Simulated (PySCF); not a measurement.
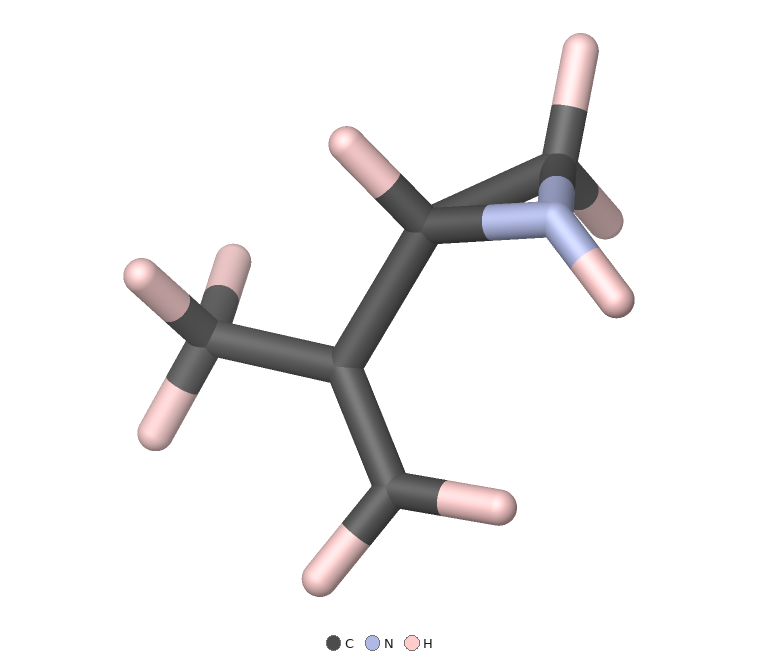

Geometry: a frame of a GFN2-xTB molecular-dynamics simulation, not a minimum. Properties computed with PBE0/pcSseg-1, gas phase (PySCF 2.14.0).

Question: Give the HOMO–LUMO gap at this level.

Answer: 7.26 eV.

Question: Estimate the HOMO energy (Kohn–Sham orbital).

Answer: −6.67 eV.

Question: Give the dipole moment at this level.

Answer: 1.18 D.

Timing: the PBE0/pcSseg-1 NMR shielding run behind this (15 atoms in its input) took 38 s (wall time) on one thread (processor not recorded).
